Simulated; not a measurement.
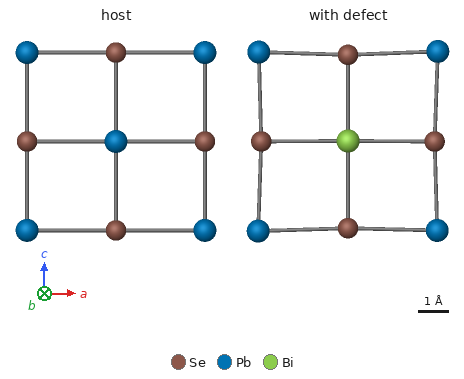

Left: perfect PbSe. Right: the same region with one point defect, after relaxing the atoms in a supercell of 64 sites. Style: ball-and-stick. Shown: the atoms within 6.0 Å of one point, in a slice 5.0 Å thick across the line of sight, along the b axis.

Method: DFT, PBEsol, PAW, plane waves. Set-up: plane-wave cutoff 420 eV; k-point mesh 1 × 1 × 1; mesh shifted by (0.25, 0.25, 0.25); no spin polarisation. Fermi-Dirac smearing of 0.01 eV. A uniform background neutralises the charged cell. The axes drawn are those of the host's conventional cell.

> What kind of defect was made?

A lead atom is replaced by bismuth.

The charge state of the cell is +1.

> What does the relaxation do around it?

In the host the Pb atom has 6 Se at 3.05 Å; the Bi atom ends with 6 Se at 2.96 to 2.99 Å. Of the host's atoms, a selenium atom moves furthest from its site, by 0.08 Å.

Limits of the set-up: the cell is charged, on a uniform background, and energies carry no finite-size correction.

Run time: the PBEsol relaxation behind this (64 atoms in its input) needed 5 s of wall time on one NVIDIA GB200 GPU, with 8 threads of Arm Neoverse V2. The machine was shared, and the program was a development build.
